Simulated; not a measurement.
# Band gap of PtS2 (1T monolayer) from density functionals to GW

Wanted: a ladder of band gaps for PtS2 (1T monolayer), from density functionals to G0W0.

Main program and level: unnamed code; density functionals, hybrids and G0W0, plane waves, PAW.

### 1. Starting point

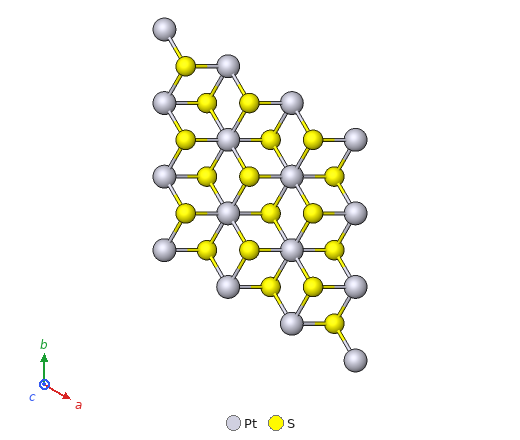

Start, viewed from above; platinum light grey, sulfur yellow. 3×3×1 cells are drawn. Some periodic images of atoms are drawn too.

The cell holds 3 atoms: 1 Pt and 2 S. Its edges and angles: a = 3.541 Å, b = 3.541 Å, c = 28.200 Å, α = 90.0°, β = 90.0°, γ = 120.0°. Vacuum lies along c.

The structure was relaxed with PBE-D3(BJ). In the band run's own cell and settings the largest force is 0.06 eV/Å. The runs that relaxed it are not among those shown. Spin-orbit coupling is left out unless a step names it. The Coulomb interaction is cut off across the vacuum.

The logs state that the PAW files were generated under PBE.

### 2. PBE on the 6×6×1 mesh

Levels along a band path and on the mesh show where this functional puts the band edges.

This step: DFT, PBE, plane waves, PAW; PAW set soft_1.

File input.yaml:

```yaml
crystal:
  lattice:
    - [3.5414836412, 0.0, 0.0]
    - [-1.7707418206, 3.0670148003, 0.0]
    - [0.0, 0.0, 28.2]
  atoms:
    - { symbol: Pt, position: [0.0, 0.0, 0.5] }
    - { symbol: S, position: [0.3333333333, 0.6666666667, 0.5440355586] }
    - { symbol: S, position: [0.6666666667, 0.3333333333, 0.4559644414] }
  periodic: [true, true, false]
kpoints:
  mp_grid: { grid: [6, 6, 1] }
  band_path:
    path:
      - [0, 0, 0]
      - [0.5, 0, 0]
      - [0.3333333333333, 0.3333333333333, 0]
      - [0, 0, 0]
    npoints: 10
hamiltonian:
  xc: pbe
  pseudopotentials: { kind: paw, paw: { folder: soft_1 } }
scf:
  occupations: { method: fermi_dirac, width: 0.02 }
  n_extra_bands: 5
output:
  eigenvalues: true
  forces: true
  stress: true
  write_density: true
  write_potential: true
  elf: true
  volumetric_format: npy
```

Command:

```
> dft run input.yaml --threads 4 --pin off --max-ram 17510MiB --backend cpu --events-out ev --progress --plain --runs-dir out
```

Numbers of over 12 decimals in the logs are rounded to 6 here.

The program printed:

```text
scf.n_extra_bands = 5 over 15 filled bands (N_el = 30.0): the run solves 20 bands
Engine: dft, aarch64-unknown-linux-gnu
Pseudopotentials: kind: paw
Pseudopotential: Pt, paw, valence charge 18, recommended cutoff 420 eV (normal), soft_1/Pt.paw
Pseudopotential: S, paw, valence charge 6, recommended cutoff 420 eV (normal), soft_1/S.paw
Functional definition: PBE
  parameter kappa = 0.804
  parameter beta = 0.066725
  exchange = pbe_x(kappa = kappa, mu = beta*pi^2/3)
  correlation = pbe_c(beta = beta)
Crystal: 3 atoms, lattice volume = 306.302 Å³
Basis set: ecut = 420 eV, 5945 PW (Γ), exchange–correlation on 48×48×384 points (8 copies of the dense FFT grid, shifted against one another)
Bands: 20, of which v1, the nominal top of the filled ones, is band 15 counted from 1 (14 counted from 0)
Symmetry: 12 space group operations
Space group: P-3m1 (ITA 164), of the structure as read, at distance tolerance 6.7e-5 Å
k-points: 7 of 36
Non-local potential: Pt, projectors of the file, l = 0: 3, l = 1: 2, l = 2: 2, l = 3: 1
Non-local potential: S, projectors of the file, l = 0: 2, l = 1: 2, l = 2: 1
PAW form: soft (Blöchl's): semilocal exchange-correlation on the pseudo side does not see the compensation charge
PAW one-centre angular grid: Pt, 590 points (default); XC on 64 Gauss nodes
PAW one-centre angular grid: S, 110 points (default); XC on 64 Gauss nodes
Initial density: superposition of atomic densities (neutral atoms: chi_scale 0, normalization atom)
Initial wavefunctions: pseudopotential atomic-orbital guess
Functional: x = pbe(κ = 0.804, μ = 0.219515), c = pbe(β = 0.066725)
SCF iter   1: F=—  HF=-14331.268263 eV  |F-HF|=—  |Δ(HF+E_count)|=         —  Δρ=4.35e-2  dr2=7.10e0  ethr=3.10e-3  ⟨swp⟩=16.9  Hψ=1433  notcnv=0
preconditioner: auto → none  [insulator: Δε(μ)=1.970 eV  Ē_g=9.829 eV  σ=0.020 eV  W_gap=1.00  n_scr=16 (ndim 8)  ℏωp=10.0 eV  f_vac=0.775  D(μ)=0.00/eV (n_scr^D=0)  ε∞_Penn≈2.0]
SCF iter   2: F=—  HF=-14332.458546 eV  |F-HF|=—  |Δ(HF+E_count)|=    1.19e0  Δρ=4.40e-2  dr2=1.22e1  ethr=3.10e-3  ⟨swp⟩=5.1  Hψ=529  notcnv=0  defer=7
SCF iter   3: F=—  HF=-14330.050093 eV  |F-HF|=—  |Δ(HF+E_count)|=    2.41e0  Δρ=1.28e-2  dr2=6.21e-1  ethr=3.10e-3  ⟨swp⟩=5.1  Hψ=511  notcnv=0  defer=6
SCF iter   4: F=—  HF=-14329.948471 eV  |F-HF|=—  |Δ(HF+E_count)|=   1.02e-1  Δρ=3.58e-3  dr2=5.00e-2  ethr=2.07e-3  ⟨swp⟩=4.0  Hψ=312  notcnv=0  defer=7
SCF iter   5: F=—  HF=-14329.939168 eV  |F-HF|=—  |Δ(HF+E_count)|=   9.30e-3  Δρ=9.59e-4  dr2=4.61e-3  ethr=1.67e-4  ⟨swp⟩=4.3  Hψ=322  notcnv=0  defer=7
SCF iter   6: F=—  HF=-14329.938194 eV  |F-HF|=—  |Δ(HF+E_count)|=   9.73e-4  Δρ=1.72e-4  dr2=2.73e-4  ethr=1.54e-5  ⟨swp⟩=3.7  Hψ=333  notcnv=0  defer=7
SCF iter   7: F=—  HF=-14329.938140 eV  |F-HF|=—  |Δ(HF+E_count)|=   5.42e-5  Δρ=4.55e-5  dr2=4.07e-6  ethr=9.11e-7  ⟨swp⟩=3.4  Hψ=266  notcnv=0  defer=7
SCF iter   8: F=—  HF=-14329.938180 eV  |F-HF|=—  |Δ(HF+E_count)|=   3.93e-5  Δρ=8.31e-6  dr2=4.13e-7  ethr=1.36e-8  ⟨swp⟩=3.7  Hψ=336  notcnv=0  defer=7
SCF iter   9: F=-14329.938180 eV  HF=-14329.938180 eV  |F-HF|=1.15e-8  |Δ(HF+E_count)|=   7.86e-8  Δρ=3.87e-6  dr2=2.55e-8  ethr=3.33e-10  ⟨swp⟩=29.1  Hψ=1710  notcnv=0
SCF 1 converged in 9 iterations: F = -14329.938180 eV  dr2 = 2.55e-8
[...]
NSCF: frozen V_eff on 31 k-points
WARN: The input density's exchange-correlation potential varies sharply where the density is thin. Do not read a vacuum level from v_tot or v_xc, or from such a field of the output density. On a cell that repeats whose density bears no net charge and no dipole along the vacuum's axis use v_es (v_loc + v_h of the components); under efield.dipole_correction with no amplitude use v_es + v_field, which holds any external [...]
SCF converged after 9 iterations
Free energy (F): -14329.938180 eV
Harris-Foulkes:  -14329.938180 eV  (|F-HF|=1.15e-8)
Internal energy: -14329.938180 eV  (E = F + TS)
E sigma→0 (E₀):  -14329.938180 eV
Fermi energy:    -5.318531 eV
--- Per-component energies (eV) ---
  E_band       = -807.865673
  E_kinetic    = 805.346605
  E_local      = -47227.549006  (includes V_loc(G=0)·N_el)
  E_nonlocal   = 271.802840
  E_hartree    = 23057.300644
  E_xc         = -409.287358
  E_vxc        = -435.664031  (∫ρ·V_xc dr)
  E_paw        = -10700.381074  (= ΣΔE_a)
  E_vpaw       = -336.385242  (= ΣTr[D̂ρ^β])
  E_aug_tail   = 0.001106  (compensation charges beyond the density's cutoff)
  E_ewald      = 19872.828065
  E_smearing   = -0.000000  (= −TS)
  E_closure    = -0.000000  (closes the sum)
  Σ components = -14329.938180   (vs F -14329.938180, Δ=0.00e0)
--- Forces (eV/Å), atoms counted from 1 ---
  atom   1  Pt    -0.00000000     0.00000000     0.00000000
  atom   2  S     -0.00000000    -0.00000000     0.06354869
  atom   3  S      0.00000000     0.00000000    -0.06354869
  max |Σ_I F_I| component: 2.31e-18 eV/Å
--- 2D stress c σ (N/m, compression-positive) ---
        1.287543      -0.000000       0.000000
       -0.000000       1.287543       0.000000
        0.000000       0.000000       0.000000
  P = ½ c Tr σ = 1.2875 N/m
--- Band table (eV; the first three rows and the last of 7) ---
  k-point 0: bands = [... 11 lower, -7.1739, -7.0594, -6.5916, -6.5916, -3.1068, -3.1068, -0.9169 (-0.9173°), -0.5583, ... 1 higher]
  k-point 1: bands = [... 11 lower, -8.0826, -6.6556, -6.5235, -6.3693, -4.2810, -3.4442, -0.2284 (-0.2297°), -0.0346, ... 1 higher]
  k-point 2: bands = [... 11 lower, -8.4692, -7.5312, -7.1642, -6.7911, -4.1526, -3.4846, -0.6172, 1.0063, ... 1 higher]
  k-point 6: bands = [... 11 lower, -8.8132, -8.6501, -7.0467, -7.0467, -4.1752, -4.1752, 0.5212, 2.6074, ... 1 higher]
  ° read free of the cell's end (the report's vacuum.weakly_bound_levels)
```

The job ended after 2.3 s (4 threads of Arm Neoverse V1, shared host; peak memory 0.52 GiB; 8.3 s of CPU time).

In the SCF lines HF is the Harris–Foulkes energy and dr2 the Hartree energy of the density residual, in eV; the loop may stop once dr2 is under the threshold and the program's other checks hold. Hψ counts applications of the Hamiltonian.

Numbers from this step:

```
filled bands                    : 15
gap                             : 1.819 eV
valence top at                  : k = (0.150, 0.000, 0.000)
conduction bottom at            : k = (0.250, 0.000, 0.000)
least direct gap                : 1.939 eV
cell height                     : 28.20 Å
thickness between outer atoms   : 2.484 Å
ionisation potential (top face) : 6.360 eV
electron affinity (top face)    : 4.542 eV
```

Over mesh and path the gap is 1.819 eV, from k = (0.150, 0.000, 0.000) to k = (0.250, 0.000, 0.000). The least direct gap found is 1.939 eV, at k = (0.200, 0.000, 0.000). On the 6×6×1 mesh alone the same run gives 2.081 eV, so that mesh misses an edge of PBE: 2.081 − 1.819 = +0.262 eV. The program's warnings for this run: xc potential rough in thin density.

### 3. PBE+SOC on the 6×6×1 mesh

This run has two-component orbitals with spin-orbit coupling.

This step: DFT, PBE with spin-orbit coupling, plane waves, PAW; PAW set soft_1.

File input.yaml:

```yaml
crystal:
  lattice:
    - [3.5414836412, 0.0, 0.0]
    - [-1.7707418206, 3.0670148003, 0.0]
    - [0.0, 0.0, 28.2]
  atoms:
    - { symbol: Pt, position: [0.0, 0.0, 0.5] }
    - { symbol: S, position: [0.3333333333, 0.6666666667, 0.5440355586] }
    - { symbol: S, position: [0.6666666667, 0.3333333333, 0.4559644414] }
  periodic: [true, true, false]
kpoints:
  mp_grid: { grid: [6, 6, 1] }
  band_path:
    path:
      - [0.0, 0.0, 0.0]
      - [0.5, 0.0, 0.0]
      - [0.3333333333, 0.3333333333, 0.0]
      - [0.15, 0.0, 0.0]
      - [0.25, 0.0, 0.0]
      - [0.2, 0.0, 0.0]
    npoints: 1
hamiltonian:
  xc: pbe
  pseudopotentials: { kind: paw_fr, paw: { folder: soft_1 } }
scf:
  occupations: { method: fixed }
  n_extra_bands: 10
magnetization:
  noncollinear: true
  spin_orbit: true
output:
  eigenvalues: true
  forces: true
  stress: true
```

The program printed:

```text
[...]
non-collinear run that drives no moment, with spin-orbit: no starting moment large enough to seed its density (crystal.atoms[].spin), no starting occupations that ask for one, no magnetisation constraint and no magnetic field, so the semilocal B_xc is pinned to zero
Crystal: 3 atoms, lattice volume = 306.302 Å³
Basis set: ecut = 420 eV, 5945 PW (Γ), exchange–correlation on 48×48×384 points (8 copies of the dense FFT grid, shifted against one another)
Bands: 40, of which v1, the nominal top of the filled ones, is band 30 counted from 1 (29 counted from 0)
Symmetry: 12 space group operations + 12 with time reversal
[...]
k-points: 7 of 36
Projection manifold: j_resolved (fully-relativistic pseudo-atomic orbitals)
[...]
--- Forces (eV/Å), atoms counted from 1 ---
  atom   1  Pt    -0.00000000     0.00000000     0.00000000
  atom   2  S     -0.00000000    -0.00000000     0.08879710
  atom   3  S      0.00000000     0.00000000    -0.08879710
  max |Σ_I F_I| component: 1.73e-18 eV/Å
--- 2D stress c σ (N/m, compression-positive) ---
        1.307137      -0.000000       0.000000
        0.000000       1.307137       0.000000
        0.000000       0.000000       0.000000
  P = ½ c Tr σ = 1.3071 N/m
--- Band table (eV; the first three rows and the last of 7) ---
  k-point 0: bands = [... 26 lower, -6.7191, -6.7191, -6.5061, -6.5061, -3.2299, -3.2299, -2.9748, -2.9748, ... 6 higher]
  k-point 1: bands = [... 26 lower, -6.5729, -6.5729, -6.2885, -6.2885, -4.2698, -4.2698, -3.4267, -3.4267, ... 6 higher]
  k-point 2: bands = [... 26 lower, -7.1582, -7.1582, -6.6969, -6.6969, -4.1309, -4.1309, -3.4677, -3.4677, ... 6 higher]
  k-point 6: bands = [... 26 lower, -7.1366, -7.1366, -6.9387, -6.9387, -4.1938, -4.1938, -4.1022, -4.1022, ... 6 higher]
  ° read free of the cell's end (the report's vacuum.weakly_bound_levels)
[key lines of the parts left out:]
SCF converged after 8 iterations
Magnetization: |M| = 0.0000 μB,  M = (+0.0000, +0.0000, +0.0000) μB
Free energy (F): -14364.640617 eV
Fermi energy:    -6.288492 eV
```

The job ended after 9.5 s (4 threads; peak memory 1.1 GiB; 36 s of CPU time).

Numbers from this step:

* gap: 1.779 eV
* valence top at: k = (0.150, 0.000, 0.000)
* conduction bottom at: k = (0.250, 0.000, 0.000)
* least direct gap: 1.860 eV
* cell height: 28.20 Å
* thickness between outer atoms: 2.484 Å
* ionisation potential (top face): 6.288 eV
* electron affinity (top face): 4.509 eV

Over mesh and listed points the gap is 1.779 eV, from k = (0.150, 0.000, 0.000) to k = (0.250, 0.000, 0.000). The least direct gap found is 1.860 eV, at k = (0.200, 0.000, 0.000). On the 6×6×1 mesh alone the same run gives 2.019 eV, so that mesh misses an edge of PBE+SOC: 2.019 − 1.779 = +0.240 eV. PBE+SOC against PBE: 1.779 − 1.819 = −0.040 eV, with the same mesh, set of files (read in its fully relativistic form for the spin-orbit run) and cutoff, and both edges at the same k points. The spin-orbit run sees mesh and listed points alone, so its gap is an upper bound: the coupling can move an edge off these points, and the change over the zone, its sign included where it is small, is not known.

### 4. HSE06 on the 6×6×1 mesh

HSE06 mixes in a quarter of exact exchange at short range.

This step: DFT, HSE06, plane waves, PAW; PAW set soft_1.

input.yaml, the sections that differ from step 3:

```yaml
hamiltonian:
  xc: hse06
  pseudopotentials: { kind: paw, paw: { folder: soft_1 } }
scf:
  occupations: { method: fixed }
  n_extra_bands: 5
output:
  eigenvalues: true
# crystal, kpoints: as in step 3
# magnetization: removed
```

The program printed:

```text
[...]
davidson cushion auto → on  (no smearing: the cushion is to keep the highest requested band from converging to the state above it; pin scf.eigensolver.cushion to override)
Crystal: 3 atoms, lattice volume = 306.302 Å³
Basis set: ecut = 420 eV, 5945 PW (Γ)
Bands: 20, of which v1, the nominal top of the filled ones, is band 15 counted from 1 (14 counted from 0)
Symmetry: 12 space group operations
[...]
k-points: 7 of 36
[...]
k-point 0: bands = [... 11 lower, -8.1855, -7.6468, -7.1335, -7.1335, -2.8444, -2.8444, -0.6738, -0.3688, ... 1 higher]
  k-point 1: bands = [... 11 lower, -9.0620, -7.2380, -7.1644, -7.1644, -4.1137, -3.1782, -0.0519, 0.1015, ... 1 higher]
  k-point 2: bands = [... 11 lower, -9.5436, -8.3825, -7.9723, -7.5720, -3.9530, -3.2042, -0.1729, 1.3203, ... 1 higher]
  k-point 6: bands = [... 11 lower, -10.2164, -9.4143, -8.0575, -8.0575, -3.9360, -3.9360, 1.1666, 3.0771, ... 1 higher]
  the weakly bound empty levels are not read free of the cell's end (exact_exchange)
[key lines of the parts left out:]
Free energy (F): -14333.129786 eV
Fermi energy:    -7.047631 eV
```

Wall time 62 s (4 threads); peak memory 3.7 GiB.

Numbers from this step:

```yaml
gap: 2.674 eV
valence_top_at: k = (0.167, 0.167, 0.000)
conduction_bottom_at: k = (0.250, 0.000, 0.000)
least_direct_gap: 2.854 eV
ionisation_potential_top_face: 7.048 eV
electron_affinity_top_face: 4.374 eV
exact_exchange_fraction: 0.25
```

Over mesh and listed points the gap is 2.674 eV, from k = (0.167, 0.167, 0.000) to k = (0.250, 0.000, 0.000). The least direct gap found is 2.854 eV, at k = (0.250, 0.000, 0.000). On the 6×6×1 mesh alone the same run gives 2.934 eV, so that mesh misses an edge of HSE06: 2.934 − 2.674 = +0.260 eV. HSE06 against PBE: 2.674 − 1.819 = +0.855 eV. Mesh, set of files and cutoff are the same, but the valence top lies at another k point, so this need not be the shift of one pair of states.

(Continued in part 2 of 2.)

[Paths, hosts, dates, memory and timing lines, banners, echoed tables and standing remarks are left out of the program output.]

[Logs are printed without paths, hosts, clocks, repeated set-up lines and the standing remarks that a program may print on its own settings, such as how far it seeks lower states.]

[Runs of the session that timed out or met a known fault of the program may be left out.]

[Cells called generated may have been cut or substituted from an entry of the Crystallography Open Database or the Materials Project.]

[Hosts, paths, dates, database ids (printed as entryN), source tags and the programs' standing remarks are cut or masked in the printed files.]
